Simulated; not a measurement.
# Molecular dynamics, with input and output: AlH4ClO2 (part 1 of 5)

The run: molecular dynamics of AlH4ClO2. Method and program: RHF/def2-SVP.

It belongs to a series of runs on one base structure; here: dynamics from the highest image of the converged band. Figures and captions count atoms from 1; the log counts them from 0 in places.

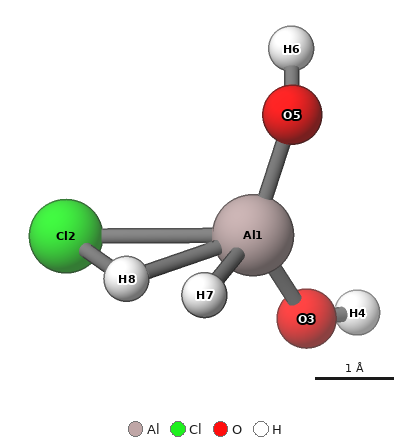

Figure 1. The starting structure (ball-and-stick view, seen at a tilt; atoms are numbered from 1 in the order of the input). Sticks mark near contacts. Bond lengths as drawn: Al–Cl 2.45 Å, Al–H 1.66 to 1.90 Å, Al–O 1.67 to 1.68 Å, Cl–H 1.48 Å and H–O 0.94 Å.

### Input
```yaml
crystal:
  periodic: [false, false, false]
  atoms:
    - { symbol: Al, position_ang: [0.024705, 0.293961, -0.056366] }
    - { symbol: Cl, position_ang: [0.012159, 0.08879, 2.382123] }
    - { symbol: O, position_ang: [1.519698, -0.212445, -0.625973] }
    - { symbol: H, position_ang: [1.794878, -0.86945, -1.238322] }
    - { symbol: O, position_ang: [-1.476628, -0.136729, -0.658713] }
    - { symbol: H, position_ang: [-2.072969, -0.860704, -0.660219] }
    - { symbol: H, position_ang: [0.080981, 1.8527, 0.521709] }
    - { symbol: H, position_ang: [0.061775, 1.310376, 1.55436] }
basis:
  gaussian: { orbitals: def2-SVP }
hamiltonian:
  xc: hf
md:
  timestep: 0.5
  n_steps: 200
  ensemble: nve
  temperature: 100.0
  initial_velocities: maxwell_boltzmann
  seed: 4054
```

Run on 1 thread of Arm Neoverse V1, 24 GiB of memory available, shared host.

Launch command:
```bash
dft run input.yaml --threads 1 --pin off --max-ram 2048MiB --backend cpu --events-out ev --progress --plain --runs-dir out
```

### The program's output
```
Engine: dft, aarch64-unknown-linux-gnu
Functional definition: HF
  exchange = exact_x
  correlation = 0
837 factors; integrals over basis functions are off by at most 4.3e-4 eV
mean field evaluation 1: about -23212.6821 eV, gradient 4.9e1 eV
mean field evaluation 2: about -23212.6866 eV, gradient 4.9e1 eV
mean field evaluation 4: about -23217.2032 eV, gradient 2.3e0 eV
mean field evaluation 8: about -23217.2247 eV, gradient 5.7e-5 eV
mean field -23217.22471832 eV, -853.2172711980 hartree, gradient 8.3e-6 eV, S^2 0.000000; 0 other end points of the search recorded, 0 dependent functions left out
the calculation of the forces begins
reference -23217.22471832 eV, -853.2172711980 hartree; 25, 25 occupied and 59, 59 virtual orbitals, 837 factors
md step     0: t =     0.00 fs  T =   100.0 K  F+E_penalty+E_count = -23217.22471832 eV  E_kin = 0.077556 eV  conserved = -23217.14716232 eV  (28 SCF iters)
these checks for a lower state are left out or cut short: starts, cluster_reference, orbital_swaps, neighbouring_geometries, increment
837 factors; integrals over basis functions are off by at most 4.3e-4 eV
mean field evaluation 16: about -23217.2221 eV, gradient 9.8e-5 eV
mean field -23217.22210624 eV, -853.2171752061 hartree, gradient 1.9e-5 eV, S^2 0.000000; 0 other end points of the search recorded, 0 dependent functions left out
the calculation of the forces begins
reference -23217.22210624 eV, -853.2171752061 hartree; 25, 25 occupied and 59, 59 virtual orbitals, 837 factors
md step     1: t =     0.50 fs  T =    96.7 K  F+E_penalty+E_count = -23217.22210624 eV  E_kin = 0.075034 eV  conserved = -23217.14707253 eV  (25 SCF iters)
[... from here on the SCF iterations and repeated set-up lines of each step are left out, up to the last step ...]
md step     2: t =     1.00 fs  T =    88.9 K  F+E_penalty+E_count = -23217.21575118 eV  E_kin = 0.068919 eV  conserved = -23217.14683188 eV  (26 SCF iters)
md step     3: t =     1.50 fs  T =    80.9 K  F+E_penalty+E_count = -23217.20936950 eV  E_kin = 0.062774 eV  conserved = -23217.14659544 eV  (27 SCF iters)
md step     4: t =     2.00 fs  T =    77.4 K  F+E_penalty+E_count = -23217.20658186 eV  E_kin = 0.060057 eV  conserved = -23217.14652465 eV  (27 SCF iters)
md step     5: t =     2.50 fs  T =    79.7 K  F+E_penalty+E_count = -23217.20847519 eV  E_kin = 0.061810 eV  conserved = -23217.14666473 eV  (26 SCF iters)
md step     6: t =     3.00 fs  T =    85.1 K  F+E_penalty+E_count = -23217.21292022 eV  E_kin = 0.066010 eV  conserved = -23217.14691066 eV  (26 SCF iters)
md step     7: t =     3.50 fs  T =    89.0 K  F+E_penalty+E_count = -23217.21614126 eV  E_kin = 0.069046 eV  conserved = -23217.14709477 eV  (26 SCF iters)
md step     8: t =     4.00 fs  T =    87.9 K  F+E_penalty+E_count = -23217.21526749 eV  E_kin = 0.068162 eV  conserved = -23217.14710557 eV  (26 SCF iters)
md step     9: t =     4.50 fs  T =    81.4 K  F+E_penalty+E_count = -23217.21007468 eV  E_kin = 0.063129 eV  conserved = -23217.14694549 eV  (25 SCF iters)
md step    10: t =     5.00 fs  T =    72.6 K  F+E_penalty+E_count = -23217.20298780 eV  E_kin = 0.056275 eV  conserved = -23217.14671297 eV  (26 SCF iters)
md step    11: t =     5.50 fs  T =    65.8 K  F+E_penalty+E_count = -23217.19757202 eV  E_kin = 0.051029 eV  conserved = -23217.14654271 eV  (25 SCF iters)
md step    12: t =     6.00 fs  T =    64.4 K  F+E_penalty+E_count = -23217.19644203 eV  E_kin = 0.049908 eV  conserved = -23217.14653420 eV  (26 SCF iters)
md step    13: t =     6.50 fs  T =    68.4 K  F+E_penalty+E_count = -23217.19972199 eV  E_kin = 0.053026 eV  conserved = -23217.14669611 eV  (26 SCF iters)
md step    14: t =     7.00 fs  T =    74.8 K  F+E_penalty+E_count = -23217.20492109 eV  E_kin = 0.057984 eV  conserved = -23217.14693672 eV  (26 SCF iters)
md step    15: t =     7.50 fs  T =    79.0 K  F+E_penalty+E_count = -23217.20836052 eV  E_kin = 0.061249 eV  conserved = -23217.14711154 eV  (26 SCF iters)
md step    16: t =     8.00 fs  T =    77.7 K  F+E_penalty+E_count = -23217.20739981 eV  E_kin = 0.060293 eV  conserved = -23217.14710711 eV  (26 SCF iters)
md step    17: t =     8.50 fs  T =    71.2 K  F+E_penalty+E_count = -23217.20216180 eV  E_kin = 0.055245 eV  conserved = -23217.14691702 eV  (26 SCF iters)
md step    18: t =     9.00 fs  T =    63.1 K  F+E_penalty+E_count = -23217.19559378 eV  E_kin = 0.048933 eV  conserved = -23217.14666121 eV  (27 SCF iters)
md step    19: t =     9.50 fs  T =    58.2 K  F+E_penalty+E_count = -23217.19161393 eV  E_kin = 0.045099 eV  conserved = -23217.14651465 eV  (27 SCF iters)
md step    20: t =    10.00 fs  T =    59.2 K  F+E_penalty+E_count = -23217.19246143 eV  E_kin = 0.045883 eV  conserved = -23217.14657844 eV  (26 SCF iters)
md step    21: t =    10.50 fs  T =    64.9 K  F+E_penalty+E_count = -23217.19717294 eV  E_kin = 0.050371 eV  conserved = -23217.14680172 eV  (29 SCF iters)
md step    22: t =    11.00 fs  T =    71.3 K  F+E_penalty+E_count = -23217.20233398 eV  E_kin = 0.055305 eV  conserved = -23217.14702869 eV  (27 SCF iters)
md step    23: t =    11.50 fs  T =    73.9 K  F+E_penalty+E_count = -23217.20443031 eV  E_kin = 0.057312 eV  conserved = -23217.14711796 eV  (25 SCF iters)
md step    24: t =    12.00 fs  T =    70.9 K  F+E_penalty+E_count = -23217.20203300 eV  E_kin = 0.055007 eV  conserved = -23217.14702644 eV  (26 SCF iters)
md step    25: t =    12.50 fs  T =    64.1 K  F+E_penalty+E_count = -23217.19650653 eV  E_kin = 0.049690 eV  conserved = -23217.14681609 eV  (25 SCF iters)
md step    26: t =    13.00 fs  T =    57.3 K  F+E_penalty+E_count = -23217.19107467 eV  E_kin = 0.044465 eV  conserved = -23217.14660949 eV  (26 SCF iters)
md step    27: t =    13.50 fs  T =    54.7 K  F+E_penalty+E_count = -23217.18891685 eV  E_kin = 0.042391 eV  conserved = -23217.14652565 eV  (27 SCF iters)
md step    28: t =    14.00 fs  T =    57.6 K  F+E_penalty+E_count = -23217.19131588 eV  E_kin = 0.044698 eV  conserved = -23217.14661773 eV  (26 SCF iters)
md step    29: t =    14.50 fs  T =    64.5 K  F+E_penalty+E_count = -23217.19684537 eV  E_kin = 0.050007 eV  conserved = -23217.14683815 eV  (26 SCF iters)
md step    30: t =    15.00 fs  T =    71.0 K  F+E_penalty+E_count = -23217.20211961 eV  E_kin = 0.055061 eV  conserved = -23217.14705852 eV  (25 SCF iters)
md step    31: t =    15.50 fs  T =    73.0 K  F+E_penalty+E_count = -23217.20378173 eV  E_kin = 0.056641 eV  conserved = -23217.14714074 eV  (25 SCF iters)
md step    32: t =    16.00 fs  T =    69.1 K  F+E_penalty+E_count = -23217.20061522 eV  E_kin = 0.053590 eV  conserved = -23217.14702491 eV  (26 SCF iters)
md step    33: t =    16.50 fs  T =    61.4 K  F+E_penalty+E_count = -23217.19443013 eV  E_kin = 0.047650 eV  conserved = -23217.14678032 eV  (26 SCF iters)
md step    34: t =    17.00 fs  T =    54.7 K  F+E_penalty+E_count = -23217.18897548 eV  E_kin = 0.042404 eV  conserved = -23217.14657190 eV  (27 SCF iters)
md step    35: t =    17.50 fs  T =    52.7 K  F+E_penalty+E_count = -23217.18743086 eV  E_kin = 0.040887 eV  conserved = -23217.14654434 eV  (27 SCF iters)
md step    36: t =    18.00 fs  T =    56.1 K  F+E_penalty+E_count = -23217.19022682 eV  E_kin = 0.043516 eV  conserved = -23217.14671060 eV  (27 SCF iters)
md step    37: t =    18.50 fs  T =    61.7 K  F+E_penalty+E_count = -23217.19483637 eV  E_kin = 0.047888 eV  conserved = -23217.14694856 eV  (26 SCF iters)
md step    38: t =    19.00 fs  T =    65.1 K  F+E_penalty+E_count = -23217.19760193 eV  E_kin = 0.050500 eV  conserved = -23217.14710192 eV  (26 SCF iters)
md step    39: t =    19.50 fs  T =    63.2 K  F+E_penalty+E_count = -23217.19612521 eV  E_kin = 0.049041 eV  conserved = -23217.14708431 eV  (26 SCF iters)
md step    40: t =    20.00 fs  T =    56.4 K  F+E_penalty+E_count = -23217.19063573 eV  E_kin = 0.043722 eV  conserved = -23217.14691420 eV  (26 SCF iters)
md step    41: t =    20.50 fs  T =    47.8 K  F+E_penalty+E_count = -23217.18373936 eV  E_kin = 0.037050 eV  conserved = -23217.14668949 eV  (27 SCF iters)
md step    42: t =    21.00 fs  T =    41.7 K  F+E_penalty+E_count = -23217.17890345 eV  E_kin = 0.032369 eV  conserved = -23217.14653422 eV  (27 SCF iters)
md step    43: t =    21.50 fs  T =    41.2 K  F+E_penalty+E_count = -23217.17851961 eV  E_kin = 0.031982 eV  conserved = -23217.14653739 eV  (26 SCF iters)
md step    44: t =    22.00 fs  T =    46.2 K  F+E_penalty+E_count = -23217.18252895 eV  E_kin = 0.035828 eV  conserved = -23217.14670134 eV  (29 SCF iters)
md step    45: t =    22.50 fs  T =    53.5 K  F+E_penalty+E_count = -23217.18840490 eV  E_kin = 0.041474 eV  conserved = -23217.14693111 eV  (26 SCF iters)
md step    46: t =    23.00 fs  T =    58.7 K  F+E_penalty+E_count = -23217.19263374 eV  E_kin = 0.045551 eV  conserved = -23217.14708248 eV  (26 SCF iters)
md step    47: t =    23.50 fs  T =    59.2 K  F+E_penalty+E_count = -23217.19293076 eV  E_kin = 0.045881 eV  conserved = -23217.14704946 eV  (26 SCF iters)
md step    48: t =    24.00 fs  T =    55.4 K  F+E_penalty+E_count = -23217.18984067 eV  E_kin = 0.043000 eV  conserved = -23217.14684101 eV  (26 SCF iters)
md step    49: t =    24.50 fs  T =    51.5 K  F+E_penalty+E_count = -23217.18656834 eV  E_kin = 0.039979 eV  conserved = -23217.14658929 eV  (26 SCF iters)
md step    50: t =    25.00 fs  T =    52.2 K  F+E_penalty+E_count = -23217.18695738 eV  E_kin = 0.040494 eV  conserved = -23217.14646293 eV  (25 SCF iters)
md step    51: t =    25.50 fs  T =    59.8 K  F+E_penalty+E_count = -23217.19294538 eV  E_kin = 0.046406 eV  conserved = -23217.14653969 eV  (27 SCF iters)
md step    52: t =    26.00 fs  T =    73.0 K  F+E_penalty+E_count = -23217.20339005 eV  E_kin = 0.056641 eV  conserved = -23217.14674894 eV  (27 SCF iters)
md step    53: t =    26.50 fs  T =    87.9 K  F+E_penalty+E_count = -23217.21511146 eV  E_kin = 0.068175 eV  conserved = -23217.14693676 eV  (26 SCF iters)
md step    54: t =    27.00 fs  T =   100.9 K  F+E_penalty+E_count = -23217.22522275 eV  E_kin = 0.078243 eV  conserved = -23217.14697957 eV  (26 SCF iters)
md step    55: t =    27.50 fs  T =   111.2 K  F+E_penalty+E_count = -23217.23305448 eV  E_kin = 0.086204 eV  conserved = -23217.14685074 eV  (26 SCF iters)
md step    56: t =    28.00 fs  T =   121.2 K  F+E_penalty+E_count = -23217.24061199 eV  E_kin = 0.093994 eV  conserved = -23217.14661837 eV  (26 SCF iters)
md step    57: t =    28.50 fs  T =   135.6 K  F+E_penalty+E_count = -23217.25154122 eV  E_kin = 0.105136 eV  conserved = -23217.14640518 eV  (27 SCF iters)
md step    58: t =    29.00 fs  T =   158.5 K  F+E_penalty+E_count = -23217.26922290 eV  E_kin = 0.122889 eV  conserved = -23217.14633399 eV  (26 SCF iters)
md step    59: t =    29.50 fs  T =   191.4 K  F+E_penalty+E_count = -23217.29488457 eV  E_kin = 0.148415 eV  conserved = -23217.14646927 eV  (26 SCF iters)
md step    60: t =    30.00 fs  T =   231.9 K  F+E_penalty+E_count = -23217.32665091 eV  E_kin = 0.179870 eV  conserved = -23217.14678042 eV  (26 SCF iters)
md step    61: t =    30.50 fs  T =   274.6 K  F+E_penalty+E_count = -23217.36009638 eV  E_kin = 0.212947 eV  conserved = -23217.14714970 eV  (25 SCF iters)
md step    62: t =    31.00 fs  T =   313.0 K  F+E_penalty+E_count = -23217.39013894 eV  E_kin = 0.242713 eV  conserved = -23217.14742569 eV  (26 SCF iters)
md step    63: t =    31.50 fs  T =   342.9 K  F+E_penalty+E_count = -23217.41343123 eV  E_kin = 0.265947 eV  conserved = -23217.14748407 eV  (26 SCF iters)
md step    64: t =    32.00 fs  T =   364.9 K  F+E_penalty+E_count = -23217.43025794 eV  E_kin = 0.282990 eV  conserved = -23217.14726820 eV  (26 SCF iters)
md step    65: t =    32.50 fs  T =   384.8 K  F+E_penalty+E_count = -23217.44525094 eV  E_kin = 0.298434 eV  conserved = -23217.14681707 eV  (25 SCF iters)
md step    66: t =    33.00 fs  T =   412.8 K  F+E_penalty+E_count = -23217.46644409 eV  E_kin = 0.320128 eV  conserved = -23217.14631590 eV  (25 SCF iters)
md step    67: t =    33.50 fs  T =   459.0 K  F+E_penalty+E_count = -23217.50207609 eV  E_kin = 0.355977 eV  conserved = -23217.14609861 eV  (28 SCF iters)
md step    68: t =    34.00 fs  T =   527.5 K  F+E_penalty+E_count = -23217.55550204 eV  E_kin = 0.409072 eV  conserved = -23217.14643021 eV  (26 SCF iters)
md step    69: t =    34.50 fs  T =   611.7 K  F+E_penalty+E_count = -23217.62155607 eV  E_kin = 0.474378 eV  conserved = -23217.14717791 eV  (27 SCF iters)
md step    70: t =    35.00 fs  T =   697.4 K  F+E_penalty+E_count = -23217.68874634 eV  E_kin = 0.540893 eV  conserved = -23217.14785324 eV  (26 SCF iters)
md step    71: t =    35.50 fs  T =   771.6 K  F+E_penalty+E_count = -23217.74650833 eV  E_kin = 0.598458 eV  conserved = -23217.14805080 eV  (27 SCF iters)
md step    72: t =    36.00 fs  T =   829.8 K  F+E_penalty+E_count = -23217.79133949 eV  E_kin = 0.643593 eV  conserved = -23217.14774675 eV  (26 SCF iters)
md step    73: t =    36.50 fs  T =   877.1 K  F+E_penalty+E_count = -23217.82742539 eV  E_kin = 0.680222 eV  conserved = -23217.14720389 eV  (27 SCF iters)
md step    74: t =    37.00 fs  T =   923.3 K  F+E_penalty+E_count = -23217.86283232 eV  E_kin = 0.716104 eV  conserved = -23217.14672840 eV  (27 SCF iters)
md step    75: t =    37.50 fs  T =   977.7 K  F+E_penalty+E_count = -23217.90480891 eV  E_kin = 0.758300 eV  conserved = -23217.14650852 eV  (27 SCF iters)
md step    76: t =    38.00 fs  T =  1044.6 K  F+E_penalty+E_count = -23217.95676199 eV  E_kin = 0.810178 eV  conserved = -23217.14658379 eV  (26 SCF iters)
md step    77: t =    38.50 fs  T =  1122.6 K  F+E_penalty+E_count = -23218.01752457 eV  E_kin = 0.870625 eV  conserved = -23217.14689973 eV  (25 SCF iters)
md step    78: t =    39.00 fs  T =  1205.3 K  F+E_penalty+E_count = -23218.08217740 eV  E_kin = 0.934803 eV  conserved = -23217.14737399 eV  (25 SCF iters)
md step    79: t =    39.50 fs  T =  1283.7 K  F+E_penalty+E_count = -23218.14347776 eV  E_kin = 0.995584 eV  conserved = -23217.14789425 eV  (25 SCF iters)
md step    80: t =    40.00 fs  T =  1348.3 K  F+E_penalty+E_count = -23218.19389558 eV  E_kin = 1.045663 eV  conserved = -23217.14823282 eV  (26 SCF iters)
md step    81: t =    40.50 fs  T =  1394.2 K  F+E_penalty+E_count = -23218.22931216 eV  E_kin = 1.081282 eV  conserved = -23217.14803027 eV  (26 SCF iters)
md step    82: t =    41.00 fs  T =  1427.3 K  F+E_penalty+E_count = -23218.25409601 eV  E_kin = 1.106947 eV  conserved = -23217.14714896 eV  (25 SCF iters)
md step    83: t =    41.50 fs  T =  1464.6 K  F+E_penalty+E_count = -23218.28214741 eV  E_kin = 1.135921 eV  conserved = -23217.14622598 eV  (25 SCF iters)
md step    84: t =    42.00 fs  T =  1522.3 K  F+E_penalty+E_count = -23218.32696966 eV  E_kin = 1.180656 eV  conserved = -23217.14631332 eV  (26 SCF iters)
md step    85: t =    42.50 fs  T =  1598.3 K  F+E_penalty+E_count = -23218.38704181 eV  E_kin = 1.239582 eV  conserved = -23217.14745984 eV  (26 SCF iters)
md step    86: t =    43.00 fs  T =  1672.3 K  F+E_penalty+E_count = -23218.44545860 eV  E_kin = 1.296943 eV  conserved = -23217.14851596 eV  (26 SCF iters)
md step    87: t =    43.50 fs  T =  1724.6 K  F+E_penalty+E_count = -23218.48615072 eV  E_kin = 1.337545 eV  conserved = -23217.14860553 eV  (26 SCF iters)
md step    88: t =    44.00 fs  T =  1752.5 K  F+E_penalty+E_count = -23218.50700722 eV  E_kin = 1.359137 eV  conserved = -23217.14787042 eV  (26 SCF iters)
md step    89: t =    44.50 fs  T =  1768.6 K  F+E_penalty+E_count = -23218.51861603 eV  E_kin = 1.371661 eV  conserved = -23217.14695497 eV  (28 SCF iters)
md step    90: t =    45.00 fs  T =  1790.5 K  F+E_penalty+E_count = -23218.53496434 eV  E_kin = 1.388606 eV  conserved = -23217.14635806 eV  (26 SCF iters)
md step    91: t =    45.50 fs  T =  1829.7 K  F+E_penalty+E_count = -23218.56536012 eV  E_kin = 1.419068 eV  conserved = -23217.14629162 eV  (27 SCF iters)
md step    92: t =    46.00 fs  T =  1887.9 K  F+E_penalty+E_count = -23218.61087043 eV  E_kin = 1.464155 eV  conserved = -23217.14671592 eV  (26 SCF iters)
md step    93: t =    46.50 fs  T =  1956.4 K  F+E_penalty+E_count = -23218.66476552 eV  E_kin = 1.517311 eV  conserved = -23217.14745418 eV  (26 SCF iters)
md step    94: t =    47.00 fs  T =  2020.7 K  F+E_penalty+E_count = -23218.71541527 eV  E_kin = 1.567188 eV  conserved = -23217.14822701 eV  (25 SCF iters)
md step    95: t =    47.50 fs  T =  2066.1 K  F+E_penalty+E_count = -23218.75102963 eV  E_kin = 1.602412 eV  conserved = -23217.14861799 eV  (26 SCF iters)
md step    96: t =    48.00 fs  T =  2086.5 K  F+E_penalty+E_count = -23218.76634766 eV  E_kin = 1.618176 eV  conserved = -23217.14817157 eV  (25 SCF iters)
md step    97: t =    48.50 fs  T =  2091.6 K  F+E_penalty+E_count = -23218.76910831 eV  E_kin = 1.622200 eV  conserved = -23217.14690879 eV  (26 SCF iters)
md step    98: t =    49.00 fs  T =  2105.2 K  F+E_penalty+E_count = -23218.77857325 eV  E_kin = 1.632711 eV  conserved = -23217.14586271 eV  (27 SCF iters)
md step    99: t =    49.50 fs  T =  2145.1 K  F+E_penalty+E_count = -23218.80993560 eV  E_kin = 1.663686 eV  conserved = -23217.14624969 eV  (35 SCF iters)
md step   100: t =    50.00 fs  T =  2204.5 K  F+E_penalty+E_count = -23218.85745747 eV  E_kin = 1.709699 eV  conserved = -23217.14775833 eV  (34 SCF iters)
md step   101: t =    50.50 fs  T =  2256.5 K  F+E_penalty+E_count = -23218.89896246 eV  E_kin = 1.750085 eV  conserved = -23217.14887751 eV  (32 SCF iters)
md step   102: t =    51.00 fs  T =  2280.1 K  F+E_penalty+E_count = -23218.91716304 eV  E_kin = 1.768360 eV  conserved = -23217.14880264 eV  (33 SCF iters)
md step   103: t =    51.50 fs  T =  2275.1 K  F+E_penalty+E_count = -23218.91233661 eV  E_kin = 1.764462 eV  conserved = -23217.14787478 eV  (34 SCF iters)
md step   104: t =    52.00 fs  T =  2258.2 K  F+E_penalty+E_count = -23218.89816893 eV  E_kin = 1.751331 eV  conserved = -23217.14683796 eV  (34 SCF iters)
md step   105: t =    52.50 fs  T =  2249.2 K  F+E_penalty+E_count = -23218.89065188 eV  E_kin = 1.744418 eV  conserved = -23217.14623340 eV  (34 SCF iters)
md step   106: t =    53.00 fs  T =  2260.4 K  F+E_penalty+E_count = -23218.89935466 eV  E_kin = 1.753078 eV  conserved = -23217.14627706 eV  (34 SCF iters)
md step   107: t =    53.50 fs  T =  2291.0 K  F+E_penalty+E_count = -23218.92369350 eV  E_kin = 1.776772 eV  conserved = -23217.14692161 eV  (34 SCF iters)
md step   108: t =    54.00 fs  T =  2328.2 K  F+E_penalty+E_count = -23218.95358116 eV  E_kin = 1.805661 eV  conserved = -23217.14792064 eV  (36 SCF iters)
md step   109: t =    54.50 fs  T =  2352.8 K  F+E_penalty+E_count = -23218.97354564 eV  E_kin = 1.824713 eV  conserved = -23217.14883223 eV  (34 SCF iters)
md step   110: t =    55.00 fs  T =  2348.0 K  F+E_penalty+E_count = -23218.97002680 eV  E_kin = 1.820981 eV  conserved = -23217.14904618 eV  (33 SCF iters)
md step   111: t =    55.50 fs  T =  2311.4 K  F+E_penalty+E_count = -23218.94077501 eV  E_kin = 1.792652 eV  conserved = -23217.14812277 eV  (34 SCF iters)
md step   112: t =    56.00 fs  T =  2261.8 K  F+E_penalty+E_count = -23218.90067327 eV  E_kin = 1.754154 eV  conserved = -23217.14651950 eV  (33 SCF iters)
```

Timing: the run behind this (8 atoms in its input) took 4 min on one thread of Arm Neoverse V1. The machine was shared with other jobs. The program was a development build.
